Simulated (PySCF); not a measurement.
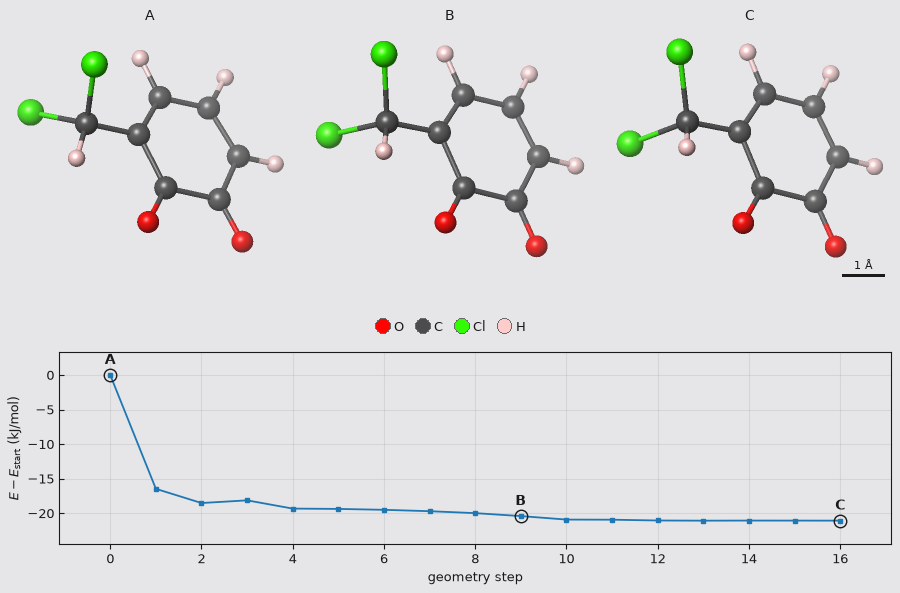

Frames of a relaxation of C$_{7}$H$_{4}$Cl$_{2}$O$_{2}$, marked on the history of the run. A ball-and-stick model, seen at a tilt.

The start comes from GFN2-xTB. Its atoms were then displaced at random by about 0.01 Å.

Theory: PySCF 2.14.0, density-fitted response routines, PBE0-D3(BJ)/def2-SVP geometry optimisation, gas phase. 

> What happens along the run?

After 16 geometry steps the energy has fallen by 21.1 kJ/mol. The atom that moves furthest after the best rigid fit is a Cl atom (0.78 Å). By element the largest moves are Cl 0.78 Å, H 0.48 Å, O 0.27 Å, C 0.20 Å. Among the contacts that change: C–C 1.400 → 1.456 Å, C–H 1.053 → 1.092 Å, C–O 1.175 → 1.207 Å, C–Cl 1.762 → 1.789 Å. Bond angles that change, for instance: C–C–H 115.6° → 120.0°, C–C–H 120.6° → 117.4°, C–C–C 122.2° → 124.7°. Among other motions, torsion angles change about C–C by about 30°. From step 0 to 9: a Cl atom moves most (0.56 Å), energy −20.4 kJ/mol. From step 9 to 16: a Cl atom moves most (0.22 Å), energy −0.66 kJ/mol.

```json
{"step": "0", "E − E(0), kJ/mol": "0.00"}
{"step": "1", "E − E(0), kJ/mol": "-16.46"}
{"step": "2", "E − E(0), kJ/mol": "-18.51"}
{"step": "3", "E − E(0), kJ/mol": "-18.12"}
{"step": "4", "E − E(0), kJ/mol": "-19.32"}
{"step": "5", "E − E(0), kJ/mol": "-19.36"}
{"step": "6", "E − E(0), kJ/mol": "-19.49"}
{"step": "7", "E − E(0), kJ/mol": "-19.69"}
{"step": "8", "E − E(0), kJ/mol": "-19.97"}
{"step": "9", "E − E(0), kJ/mol": "-20.40"}
{"step": "10", "E − E(0), kJ/mol": "-20.91"}
{"step": "11", "E − E(0), kJ/mol": "-20.92"}
{"step": "12", "E − E(0), kJ/mol": "-21.04"}
{"step": "13", "E − E(0), kJ/mol": "-21.06"}
{"step": "14", "E − E(0), kJ/mol": "-21.05"}
{"step": "15", "E − E(0), kJ/mol": "-21.05"}
{"step": "16", "E − E(0), kJ/mol": "-21.06"}
```

The PBE0-D3(BJ)/def2-SVP geometry optimisation behind this (15 atoms in its input) took 5.7 min of wall time on one thread of Arm Neoverse V1, with a peak memory of 0.81 GiB. The host was shared, so the time is rough.
